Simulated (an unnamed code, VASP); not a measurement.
# CuF: VASP beside the unnamed code

One calculation is typed for both programs; each brings its own data sets and cutoff. How far apart do they land? The cell is generated by rule, not measured, and may not be a known phase. The cell is taken from a series of runs on this material, whose earlier steps may have relaxed or scaled it; both programs get it as it stands.

Program: the unnamed code. Level of theory: plane waves, with VASP 6.6.1 beside it; single point at PBEsol. Results are calculated unless marked as measured.

The structure was built from a prototype and need not be the compound's stable phase.

### Step 1. Set-up

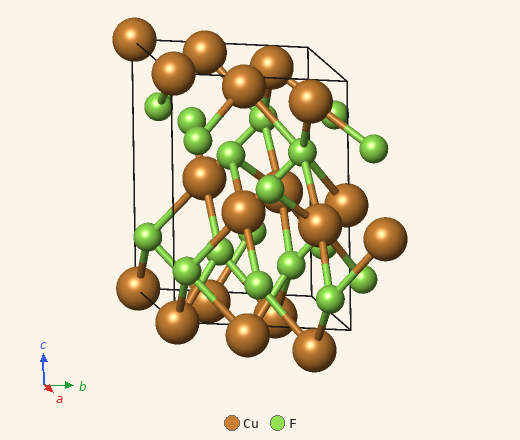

Start, viewed slightly off an axis; copper orange, fluorine green. 2×1×1 cells are drawn. Bonds to atoms that aren't drawn are left out. Some periodic images of atoms are drawn too.

Coordinates:

```cif
data_structure
_symmetry_space_group_name_H-M 'P 1'
_symmetry_Int_Tables_number 1
_cell_length_a 4.7154
_cell_length_b 4.7154
_cell_length_c 6.4700
_cell_angle_alpha 90.000
_cell_angle_beta 90.000
_cell_angle_gamma 60.000
_cell_volume 124.58
loop_
_atom_site_label
_atom_site_type_symbol
_atom_site_fract_x
_atom_site_fract_y
_atom_site_fract_z
_atom_site_occupancy
Cu1 Cu 0.30942 0.34529 0.00000 1
Cu2 Cu 0.67862 0.64276 0.00000 1
Cu3 Cu 0.01195 0.01196 0.00000 1
Cu4 Cu 0.35724 0.32138 0.50000 1
Cu5 Cu 0.65471 0.69058 0.50000 1
Cu6 Cu 0.98805 0.98804 0.50000 1
F7 F 0.66667 0.33333 0.25000 1
F8 F 0.00000 0.66667 0.25000 1
F9 F 0.33333 0.00000 0.25000 1
F10 F 0.00000 0.33333 0.68045 1
F11 F 0.33333 0.66667 0.75000 1
F12 F 0.66667 0.00000 0.81955 1
```

### Step 2. VASP: single point, PBEsol

A single point gives forces, pressure and levels at one fixed geometry, so differences don't come from the geometry; what else differs is listed under the comparison.

Lines of VASP's logs that name or quote its potential files are left out.

INCAR reads:

```
SYSTEM = CuF
PREC = Accurate
ENCUT = 600
EDIFF = 1E-06
NELM = 120
ISMEAR = 1
SIGMA = 0.2
LREAL = .FALSE.
ALGO = Normal
GGA = PS
NBANDS = 66
LASPH = .TRUE.
LORBIT = 11
LWAVE = .FALSE.
LCHARG = .FALSE.
ISIF = 2
GGA_COMPAT = .FALSE.
KPAR = 2
```

POSCAR reads:

```
CuF
1.0
    4.0836402963     -2.3576853681      0.0000000000
    4.0836355711      2.3576935525      0.0000000000
    0.0000000000      0.0000000000      6.4699573338
Cu F
6 6
Direct
    0.3094225251      0.3452887500      0.9999998397
    0.6786220296      0.6427555070      0.0000000000
    0.0119545778      0.0119561767      0.0000001603
    0.3572441415      0.3213779167      0.4999998397
    0.6547113037      0.6905778263      0.5000000000
    0.9880454222      0.9880438233      0.5000001603
    0.6666666667      0.3333333333      0.2499997849
    0.0000000000      0.6666666667      0.2500001041
    0.3333333333      0.0000000000      0.2500001110
    0.0000000000      0.3333333333      0.6804477639
    0.3333333333      0.6666666667      0.7499990549
    0.6666666667      0.0000000000      0.8195506581
```

KPOINTS reads:

```
Automatic mesh
0
Gamma
9 9 6
0 0 0
```

The projector-augmented-wave data sets are Cu and F (PBE family, release 64).

Command:

```sh
mpirun -np 2 vasp_std
```

Numbers of over 12 decimals in the logs are rounded to 6 here.

The log of the run:

```text
[banner, memory and clock lines left out]
running    2 mpi-ranks, on    1 nodes
 distrk:  each k-point on    1 cores,    2 groups
 distr:  one band on    1 cores,    1 groups

 POSCAR found type information on POSCAR CuF
 POSCAR found :  2 types and      12 ions
|                                                                             |
|               ----> ADVICE to this user running VASP <----                  |
|                                                                             |
|     You enforced a specific xc type in the INCAR file but a different       |
|     [... a line on the potential file left out ...]
|     I HOPE YOU KNOW WHAT YOU ARE DOING!                                     |
|                                                                             |

 LDA part: xc-table for (Slater+PW92), standard interpolation
 POSCAR, INCAR and KPOINTS ok, starting setup
 FFT: planning ... GRIDC
 FFT: planning ... GRID_SOFT
 FFT: planning ... GRID
 WAVECAR not read
 entering main loop
       N       E                     dE             d eps       ncg     rms          rms(c)
DAV:   1     0.164388789577E+04    0.16439E+04   -0.52191E+04  8360   0.294E+03
DAV:   2     0.348417375144E+03   -0.12955E+04   -0.12190E+04  8192   0.711E+02
DAV:   3    -0.742028017647E+01   -0.35584E+03   -0.33660E+03  9080   0.341E+02
DAV:   4    -0.516403426247E+02   -0.44220E+02   -0.42655E+02 12656   0.131E+02
DAV:   5    -0.527370144893E+02   -0.10967E+01   -0.10891E+01 12580   0.265E+01    0.169E+01
DAV:   6    -0.501110923117E+02    0.26259E+01   -0.53806E+01 12096   0.932E+01    0.132E+01
DAV:   7    -0.470448986233E+02    0.30662E+01   -0.13684E+01 11336   0.658E+01    0.385E+00
DAV:   8    -0.470774027423E+02   -0.32504E-01   -0.19423E+00 12872   0.838E+00    0.141E+00
DAV:   9    -0.470311860765E+02    0.46217E-01   -0.78638E-02 11758   0.345E+00    0.468E-01
DAV:  10    -0.470287044731E+02    0.24816E-02   -0.31266E-02 12936   0.188E+00    0.151E-01
DAV:  11    -0.470289300342E+02   -0.22556E-03   -0.50829E-03  9670   0.651E-01    0.966E-02
DAV:  12    -0.470288824749E+02    0.47559E-04   -0.43963E-04 11664   0.129E-01    0.446E-02
DAV:  13    -0.470288809277E+02    0.15472E-05   -0.27061E-04 13416   0.179E-01    0.220E-02
DAV:  14    -0.470288776010E+02    0.33267E-05   -0.42417E-05 12384   0.824E-02    0.941E-03
DAV:  15    -0.470288772883E+02    0.31271E-06   -0.17225E-05 11488   0.329E-02    0.464E-03
DAV:  16    -0.470288770329E+02    0.25538E-06   -0.11467E-06  5368   0.124E-02
   1 F= -.47028877E+02 E0= -.47038934E+02  d E =0.301712E-01
```

Hardware: 2 MPI ranks of Intel Xeon 6975P-C (Granite Rapids), shared host.

OUTCAR, selected parts (step 2):

```text
ion  position               nearest neighbor table
   1  0.309  0.345  1.000-  12 2.03   8 2.20   9 2.26  11 2.26   7 2.32   3 2.58   2 2.58   2 2.73
                             3 2.73
   2  0.679  0.643  0.000-  12 2.03   7 2.20   8 2.26  11 2.26   9 2.32   3 2.58   1 2.58   1 2.73
                             3 2.73
   3  0.012  0.012  0.000-  12 2.03   9 2.20   7 2.26  11 2.26   8 2.32   2 2.58   1 2.58   1 2.73
                             2 2.73
   4  0.357  0.321  0.500-  10 2.03   7 2.20  11 2.26   9 2.26   8 2.32   5 2.58   6 2.58   6 2.73
                             5 2.73
   5  0.655  0.691  0.500-  10 2.03   9 2.20  11 2.26   8 2.26   7 2.32   4 2.58   6 2.58   6 2.73
                             4 2.73
   6  0.988  0.988  0.500-  10 2.03   8 2.20  11 2.26   7 2.26   9 2.32   5 2.58   4 2.58   4 2.73
                             5 2.73
   7  0.667  0.333  0.250-   2 2.20   4 2.20   3 2.26   6 2.26   1 2.32   5 2.32
   8  0.000  0.667  0.250-   6 2.20   1 2.20   5 2.26   2 2.26   4 2.32   3 2.32
   9  0.333  0.000  0.250-   5 2.20   3 2.20   4 2.26   1 2.26   6 2.32   2 2.32
  10  0.000  0.333  0.680-   4 2.03   5 2.03   6 2.03
  11  0.333  0.667  0.750-   6 2.26   5 2.26   4 2.26   1 2.26   2 2.26   3 2.26
  12  0.667  0.000  0.820-   3 2.03   1 2.03   2 2.03

  LATTYP: Found a hexagonal cell.
 ALAT       =     4.7153789206
 C/A-ratio  =     1.3720970133

 Subroutine GETGRP returns: Found  6 space group operations
 (whereof  1 operations were pure point group operations)

The static configuration has the point symmetry C_1 .
 The point group associated with its full space group is D_3 .

 Found     62 irreducible k-points:

   k-points           NKPTS =     62   k-points in BZ     NKDIM =     62   number of bands    NBANDS=     66

   dimension x,y,z NGX =    40 NGY =   40 NGZ =   54
   dimension x,y,z NGXF=    80 NGYF=   80 NGZF=  108

   ENCUT  =  600.0 eV  44.10 Ry    6.64 a.u.   9.42  9.42 12.92*2*pi/ulx,y,z

   NELECT =     108.0000    total number of electrons

 k-points in reciprocal lattice and weights: Automatic mesh
   0.00000000  0.00000000  0.00000000       0.002
   0.11111111 -0.00000000  0.00000000       0.012
   0.22222222 -0.00000000  0.00000000       0.012
   0.33333333  0.00000000  0.00000000       0.012
   0.44444444 -0.00000000  0.00000000       0.012
   0.22222222  0.11111111  0.00000000       0.012
   0.33333333  0.11111111  0.00000000       0.025
   0.44444444  0.11111111  0.00000000       0.025
  -0.44444444  0.11111111  0.00000000       0.012
[...]
-0.44444444  0.22222222  0.50000000       0.025
  -0.33333333  0.33333333  0.50000000       0.004

 average (electrostatic) potential at core
       1 -64.7379       2 -64.7379       3 -64.7379       4 -64.7383       5 -64.7383
       6 -64.7382       7 -75.1768       8 -75.1768       9 -75.1768      10 -75.6559
      11 -75.2340      12 -75.6557

 E-fermi :   4.8422

 k-point     1 :       0.0000    0.0000    0.0000
  band No.  band energies     occupation
    ...
     51       4.3395      2.00218
     52       4.5731      2.06712
     53       4.5938      2.07082
     54       4.6542      2.03553
     55       4.6542      2.03552
     56       7.7226     -0.00000
     57       9.9113      0.00000
     58      11.2980      0.00000
     59      11.3062      0.00000
     60      11.7121      0.00000
    ...

 k-point     2 :       0.1111   -0.0000    0.0000
  band No.  band energies     occupation
    ...
     51       4.3542      2.00302
     52       4.5536      2.06018
     53       4.5602      2.06278
     54       4.6697      2.00863
     55       4.6915      1.95450
     56       7.6956     -0.00000
     57       9.9955      0.00000
     58      10.3295      0.00000
     59      10.3947      0.00000
     60      11.5874      0.00000
    ...

 k-point     3 :       0.2222   -0.0000    0.0000
  band No.  band energies     occupation
    ...
     51       4.4157      2.01018
     52       4.5290      2.04926
     53       4.5761      2.06793
     54       4.7358      1.77461
     55       4.8038      1.31837
     56       7.5941     -0.00000
     57       8.9324      0.00000
     58       9.3385      0.00000
     59      10.6868      0.00000
     60      10.8409      0.00000
    ...

  Total        2.4100998      2.4100998      1.8182680      0.0000000     -0.0000000      0.0000000
  in kB       30.9941947     30.9941947     23.3831618      0.0000000     -0.0000000      0.0000000
  external PRESSURE =      28.4571838 kB  Pullay stress =       0.0000000 kB

  energy-cutoff  :      600.00
  volume of cell :      124.58
      direct lattice vectors                 reciprocal lattice vectors
     4.083640296 -2.357685368  0.000000000     0.122440059 -0.212071912  0.000000000
     4.083635571  2.357693552  0.000000000     0.122439634  0.212072157  0.000000000
     0.000000000  0.000000000  6.469957334     0.000000000  0.000000000  0.154560525

 POSITION                                       TOTAL-FORCE (eV/Angst)
 -----------------------------------------------------------------------------------
      2.67360      0.08456      6.46996        -0.016577      0.491931      0.359066
      5.39603     -0.08456      0.00000        -0.417736     -0.260322      0.359066
      0.09764      0.00000      0.00000         0.434313     -0.231609      0.359066
      2.77125     -0.08456      3.23498         0.417736     -0.260321     -0.359066
      5.49367      0.08457      3.23498         0.016576      0.491931     -0.359066
      8.06963      0.00000      3.23498        -0.434313     -0.231610     -0.359066
      4.08364     -0.78589      1.61749        -0.000000      0.093691      0.000000
      2.72242      1.57180      1.61749         0.081139     -0.046846     -0.000000
      1.36121     -0.78590      1.61749        -0.081139     -0.046846      0.000000
      1.36121      0.78590      4.40247         0.000000     -0.000000      0.202357
      4.08364      0.78590      4.85246         0.000000     -0.000000      0.000000
      2.72243     -1.57179      5.30246         0.000000     -0.000000     -0.202357
 -----------------------------------------------------------------------------------
    total drift:                               -0.002499      0.039367      0.036533

  FREE ENERGIE OF THE ION-ELECTRON SYSTEM (eV)
  ---------------------------------------------------
  free  energy   TOTEN  =       -47.0288770329 eV

  energy  without entropy=      -47.0590482775  energy(sigma->0) =      -47.03893411

 total charge
# of ion       s       p       d       tot
------------------------------------------
    1        0.271   0.216   9.338   9.824
    2        0.271   0.216   9.338   9.824
    3        0.271   0.216   9.338   9.824
    4        0.271   0.216   9.338   9.824
    5        0.271   0.216   9.338   9.824
    6        0.271   0.216   9.338   9.824
    7        1.745   4.272   0.000   6.017
    8        1.745   4.272   0.000   6.017
    9        1.745   4.272   0.000   6.017
   10        1.741   4.294   0.000   6.035
   11        1.746   4.269   0.000   6.015
   12        1.741   4.294   0.000   6.035
--------------------------------------------------
tot         12.087  26.969  56.025  95.082

[... 3 further parts left out ...]
```

The run ends at a pressure of 2.85 GPa, with forces up to 0.61 eV/Å.

### Step 3. The unnamed code: single point, PBEsol

The unnamed code runs on its default PAW (the set named soft_2) files.

The same cell, functional, mesh and smearing now go to the unnamed code, which takes its cutoff from its data sets.

input.yaml reads:

```yaml
crystal:
  lattice:
    - [4.0836402963, -2.3576853681, 0.0]
    - [4.0836355711, 2.3576935525, 0.0]
    - [0.0, 0.0, 6.4699573338]
  atoms:
    - { symbol: Cu, position: [0.3094225251, 0.34528875, -1.603e-07] }
    - { symbol: Cu, position: [0.6786220296, 0.642755507, 0.0] }
    - { symbol: Cu, position: [0.0119545778, 0.0119561767, 1.603e-07] }
    - { symbol: Cu, position: [0.3572441415, 0.3213779167, 0.4999998397] }
    - { symbol: Cu, position: [0.6547113037, 0.6905778263, 0.5] }
    - { symbol: Cu, position: [-0.0119545778, -0.0119561767, 0.5000001603] }
    - { symbol: F, position: [0.6666666667, 0.3333333333, 0.2499997849] }
    - { symbol: F, position: [0.0, 0.6666666667, 0.2500001041] }
    - { symbol: F, position: [0.3333333333, 0.0, 0.250000111] }
    - { symbol: F, position: [1.0, 0.3333333333, 0.6804477639] }
    - { symbol: F, position: [0.3333333333, 0.6666666667, 0.7499990549] }
    - { symbol: F, position: [0.6666666667, 0.0, 0.8195506581] }
kpoints:
  mp_grid: { grid: [9, 9, 6] }
hamiltonian:
  xc: pbesol
scf:
  occupations: { method: methfessel_paxton, width: 0.2 }
output:
  forces: true
  stress: true
  eigenvalues: true
```

Command:

```sh
dft run input.yaml --threads 4 --pin off --max-ram 7168MiB --backend cpu --events-out ev --progress --plain --runs-dir out
```

The log of the run:

```text
Warning: the atoms were moved onto the symmetric positions of the space group found under crystal.symmetry.tolerance 1.0e-5 (fractional; no operation is sought that the atoms, as they stand in a round, miss by more than twice it, and no atom is moved by as much as it), and the run uses the moved positions. Before a round's move an operation carried an atom to 9.51e-6 Å from where it should land, the largest such dist [...]
Engine: dft, aarch64-unknown-linux-gnu
Pseudopotentials: kind: paw
Pseudopotential: Cu, paw, valence charge 19, recommended cutoff 420 eV (normal), Cu.paw
Pseudopotential: F, paw, valence charge 7, recommended cutoff 420 eV (normal), F.paw
Functional definition: PBEsol
  exchange = pbesol_x
  correlation = pbesol_c
Crystal: 12 atoms, lattice volume = 124.585 Å³
Basis set: ecut = 420 eV, 2427 PW (Γ), exchange–correlation on 64×64×90 points (8 copies of the dense FFT grid, shifted against one another)
Bands: 94, of which v1, the nominal top of the filled ones, is band 78 counted from 1 (77 counted from 0)
Symmetry: 6 space group operations
Space group: P321 (ITA 150), of the structure as read, at distance tolerance 5.0e-5 Å
k-points: 62 of 486 (time reversal used)
Non-local potential: Cu, projectors of the file, l = 0: 3, l = 1: 2, l = 2: 3, l = 3: 1
Non-local potential: F, projectors of the file, l = 0: 2, l = 1: 2, l = 2: 1
PAW form: soft (Blöchl's): semilocal exchange-correlation on the pseudo side does not see the compensation charge
PAW frozen core: Cu, regenerated for the run's functional, and the local potential with it (the file was generated under x = pbe(κ = 0.804, μ = 0.219515), c = pbe(β = 0.066725))
PAW frozen core: F, regenerated for the run's functional, and the local potential with it (the file was generated under x = pbe(κ = 0.804, μ = 0.219515), c = pbe(β = 0.066725))
PAW one-centre angular grid: Cu, 590 points (default); XC on 64 Gauss nodes
PAW one-centre angular grid: F, 110 points (default); XC on 64 Gauss nodes
Initial density: superposition of atomic densities (neutral atoms: chi_scale 0, normalization atom), corrected by the library's trained network
Initial wavefunctions: pseudopotential atomic-orbital guess
Functional: x = pbesol(κ = 0.804, μ = 0.123457), c = pbesol(β = 0.046)
SCF iter   1: F=—  HF=-44327.790043 eV  |F-HF|=—  |Δ(HF+E_count)|=         —  Δρ=2.25e-2  dr2=3.89e-1  ethr=1.77e-3  ⟨swp⟩=4.7  Hψ=17948  notcnv=0  defer=13
preconditioner: auto → LDOS  [metal: Δε(μ)=0.014 eV  Ē_g=12.460 eV  σ=0.200 eV  W_gap=0.06  n_scr=40 (ndim 8)  ℏωp=34.6 eV  f_vac=0.016  D(μ)=6.21/eV (n_scr^D=54)  β→1.0]
SCF iter   2: F=—  HF=-44328.106477 eV  |F-HF|=—  |Δ(HF+E_count)|=   3.16e-1  S|Δr|=    0.00e0  Δρ=4.74e-2  dr2=1.48e0  ethr=2.49e-4  ⟨swp⟩=2.0  Hψ=12016  notcnv=0  defer=570  recentre
SCF iter   3: F=—  HF=-44327.680032 eV  |F-HF|=—  |Δ(HF+E_count)|=   4.26e-1  S|Δr|=    0.00e0  Δρ=5.36e-3  dr2=2.82e-2  ethr=2.49e-4  ⟨swp⟩=2.0  Hψ=10516  notcnv=0  defer=570
SCF iter   4: F=—  HF=-44327.672656 eV  |F-HF|=—  |Δ(HF+E_count)|=   7.38e-3  S|Δr|=    0.00e0  Δρ=2.75e-3  dr2=6.69e-3  ethr=1.81e-5  ⟨swp⟩=2.0  Hψ=9145  notcnv=0  defer=308
SCF iter   5: F=—  HF=-44327.671402 eV  |F-HF|=—  |Δ(HF+E_count)|=   1.25e-3  S|Δr|=    0.00e0  Δρ=6.37e-4  dr2=3.69e-4  ethr=4.29e-6  ⟨swp⟩=2.0  Hψ=7166  notcnv=0  defer=308
SCF iter   6: F=—  HF=-44327.671342 eV  |F-HF|=—  |Δ(HF+E_count)|=   5.96e-5  S|Δr|=    0.00e0  Δρ=1.68e-4  dr2=2.17e-5  ethr=2.36e-7  ⟨swp⟩=2.0  Hψ=8166  notcnv=0  defer=308
SCF iter   7: F=—  HF=-44327.671369 eV  |F-HF|=—  |Δ(HF+E_count)|=   2.64e-5  S|Δr|=    0.00e0  Δρ=3.10e-5  dr2=1.33e-6  ethr=1.39e-8  ⟨swp⟩=2.3  Hψ=7771  notcnv=0  defer=308
SCF iter   8: F=—  HF=-44327.671369 eV  |F-HF|=—  |Δ(HF+E_count)|=   2.17e-7  S|Δr|=    0.00e0  Δρ=1.19e-5  dr2=1.33e-7  ethr=8.50e-10  ⟨swp⟩=2.0  Hψ=8427  notcnv=0  defer=308
SCF iter   9: F=-44327.671369 eV  HF=-44327.671369 eV  |F-HF|=1.75e-9  |Δ(HF+E_count)|=   2.91e-8  S|Δr|=    0.00e0  Δρ=2.35e-6  dr2=4.02e-9  ethr=6.41e-11  ⟨swp⟩=8.5  Hψ=25649  notcnv=0
SCF 1 converged in 9 iterations: F = -44327.671369 eV  dr2 = 4.02e-9
  greatest PAW one-centre occupation: 1.000 electrons in one spin orbital (limit 2), on the Cu atom at site 3 (counted from 0), in its partial waves of l = 0
SCF converged after 9 iterations
Stability not checked: this state was not tested for a lower state beside it, because cold or Methfessel-Paxton smearing, or corrected tetrahedra, fill the levels in a way that the test cannot read (fill_not_monotonic; see scf.lower_state_search)
Free energy (F): -44327.671369 eV
Harris-Foulkes:  -44327.671369 eV  (|F-HF|=1.75e-9)
Internal energy: -44327.701811 eV  (E = F + TS)
E sigma→0 (E₀):  -44327.678979 eV
Entropy (-TS):   0.030442 eV (2.537 meV/atom)
Fermi energy:    11.251283 eV
--- Per-component energies (eV) ---
  E_band       = -2599.017668
  E_kinetic    = 3034.629039
  E_local      = -29933.168670  (includes V_loc(G=0)·N_el)
  E_nonlocal   = 2898.808970
  E_hartree    = 12964.310749
  E_xc         = -988.411202
  E_vxc        = -1277.970052  (∫ρ·V_xc dr)
  E_paw        = -11005.451624  (= ΣΔE_a)
  E_vpaw       = -3249.954475  (= ΣTr[D̂ρ^β])
  E_aug_tail   = 0.014214  (compensation charges beyond the density's cutoff)
  E_ewald      = -21299.925155
  E_core_change = 1.491869  (= ΣΔE_core)
  E_smearing   = 0.030442  (= −TS)
  E_closure    = 0.000000  (closes the sum)
  Σ components = -44327.671369   (vs F -44327.671369, Δ=0.00e0)
--- Forces (eV/Å), atoms counted from 1 ---
  atom   1  Cu    -0.01546500     0.46645326     0.34669589
  atom   2  Cu    -0.39622787    -0.24661972     0.34669589
  atom   3  Cu     0.41169288    -0.21983355     0.34669589
  atom   4  Cu     0.39622837    -0.24661892    -0.34669589
  atom   5  Cu     0.01546407     0.46645330    -0.34669589
  atom   6  Cu    -0.41169244    -0.21983437    -0.34669589
  atom   7  F     -0.00000009     0.09422226    -0.00000000
  atom   8  F      0.08159892    -0.04711105     0.00000000
  atom   9  F     -0.08159883    -0.04711121     0.00000000
  atom  10  F      0.00000000    -0.00000000     0.12564747
  atom  11  F      0.00000000    -0.00000000     0.00000000
  atom  12  F      0.00000000    -0.00000000    -0.12564747
  max |Σ_I F_I| component: 8.96e-17 eV/Å
--- Stress (GPa, compression-positive) ---
        3.024167       0.000000       0.000000
        0.000000       3.024167      -0.000000
        0.000000      -0.000000       2.399047
  P = ⅓ Tr σ = 2.8158 GPa (28.158 kbar)
--- Band table (eV; the first three rows and the last of 62) ---
  k-point 0: bands = [... 74 lower, 10.7504, 10.9852, 11.0044, 11.0626, 11.0626, 14.1260, 16.3188, 17.7036, ... 12 higher]
  k-point 1: bands = [... 74 lower, 10.7539, 11.0445, 11.0613, 11.1077, 11.1153, 13.6387, 16.6531, 17.5348, ... 12 higher]
  k-point 2: bands = [... 74 lower, 10.8541, 11.1456, 11.1928, 11.1980, 11.2285, 12.7187, 16.9419, 17.3670, ... 12 higher]
  k-point 61: bands = [... 74 lower, 10.8124, 10.8394, 10.9285, 10.9285, 13.2525, 13.2525, 13.9326, 14.0737, ... 12 higher]
```

Run time: 18 s. Hardware: 4 threads of Arm Neoverse V2, shared host; peak memory 0.83 GiB.

The column dr2 measures how far the density is from self-consistency, as an energy; F and HF (Harris–Foulkes) agree once it is small.

The run ends at a pressure of 2.82 GPa, with forces up to 0.58 eV/Å.

[end of part 1 of 2]

[Lines on the potential files, build, host, timing and source positions are cut from VASP's logs without a mark.]

[Logs are printed without paths, hosts, clocks, repeated set-up lines and the standing remarks that a program may print on its own settings, such as how far it seeks lower states.]

[Hosts, paths, dates, database ids (printed as entryN), source tags and the programs' standing remarks are cut or masked in the printed files.]
